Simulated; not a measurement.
C$_{8}$H$_{18}$F$_{2}$N$_{2}$W

```xyz
31

W    -1.7653    0.0903   -1.2653
N    -1.7594    0.0547    0.4962
C    -1.3478    0.0061    1.8816
C    -0.1123    0.9023    2.0959
C    -1.0241   -1.4558    2.2515
C    -2.5254    0.5246    2.7347
H    -0.3248    1.9425    1.7783
H     0.1793    0.9149    3.1657
H     0.7497    0.5293    1.5089
H    -0.7342   -1.5331    3.3190
H    -1.9060   -2.1042    2.0802
H    -0.1885   -1.8399    1.6331
H    -2.7729    1.5698    2.4623
H    -3.4262   -0.0984    2.5686
H    -2.2679    0.4931    3.8129
N    -0.1096    0.0560   -1.8712
C     1.3366   -0.0010   -1.8995
C     1.8274   -1.1338   -0.9761
C     1.9018    1.3586   -1.4408
C     1.7611   -0.2868   -3.3559
H     1.3903   -2.1044   -1.2850
H     2.9325   -1.2193   -1.0152
H     1.5321   -0.9407    0.0742
H     3.0101    1.3548   -1.4826
H     1.5300    2.1735   -2.0928
H     1.5913    1.5806   -0.4009
H     1.3434   -1.2541   -3.6997
H     1.3893    0.5096   -4.0303
H     2.8665   -0.3311   -3.4377
F    -2.4952    1.7696   -1.7731
F    -2.5821   -1.5276   -1.8368
```

Geometry: PBE-D4/def2-SVP; core potentials replace the inner electrons of W.

Method: RKS PBE0-D4/def2-TZVP.

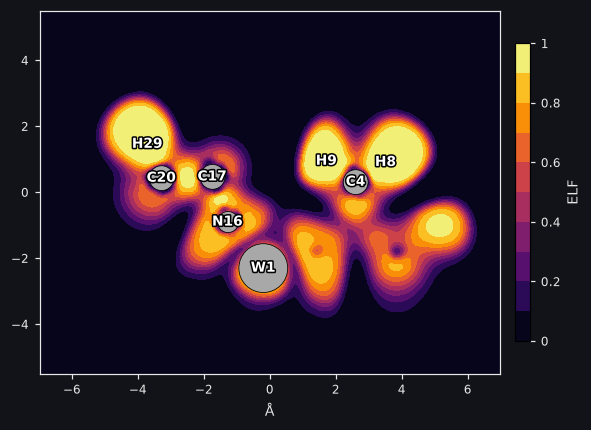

Figure 1. ELF on the plane of atoms C17, C20 and H29. Grey discs cover the atomic cores.

> Describe what can be read from this map.

The plane passes through W, C, H and N nuclei. C–N (1.45 Å): the ELF peaks at about 0.90 between the atoms; localised, covalent bonding. C–C (1.54 Å): the ELF peaks at about 0.95 between the atoms, as expected for a shared electron pair. W–N (1.76 Å): the ELF peaks at about 0.75 in the valence shell of N, 0.5 Å from its nucleus, and drops to about 0.30 between the two atoms. C–H (1.11 Å): the ELF climbs to about 1 towards the hydrogen, as it does in any bond to H (an ordinary covalent bond to hydrogen).

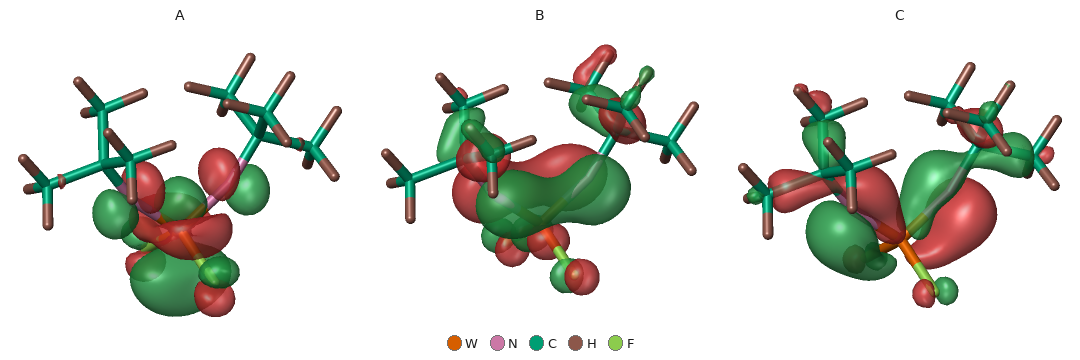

Figure 2. Three frontier orbitals at ±0.1 Å⁻³ᐟ² (green and red are the two phases), in no order.

> Order the three orbitals by energy and name them.

B is the HOMO−1 (−7.61 eV). Its weight (Hirshfeld) is mainly on N16 (about 25 %), N2 (about 25 %) and W1 (about 20 %). C is the HOMO (−7.13 eV). By Hirshfeld shares it lies mainly on N16 (about 30 %), N2 (about 30 %) and W1 (about 15 %). A is the LUMO (−1.26 eV). By Hirshfeld shares it lies mainly on W1 (about 65 %), N2 (about 10 %), N16 (about 10 %), F30 (about 5 %) and F31 (about 5 %).

> What is the HOMO–LUMO gap?

5.87 eV between the orbital energies.

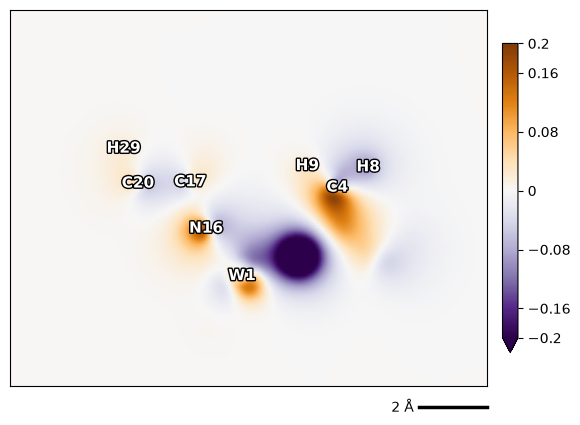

Figure 3. The HOMO−1 on the plane of atoms C17, C20 and H29 (values in Å⁻³ᐟ²; the overall sign is arbitrary).

> Where does this orbital lie, and at what energy?

By Hirshfeld shares it lies mainly on N16 (about 25 %), N2 (about 25 %) and W1 (about 20 %). Its energy is −7.61 eV.

The PBE0-D4/def2-TZVP single point behind this (31 atoms in its input) took 46 s of wall time on 4 threads of Arm Neoverse V1. Command: `dft run in.yaml --threads 4 --pin off --events-out ev --progress --plain --max-ram 6963MiB`. The host was shared, so the time is rough. The program was a development build.
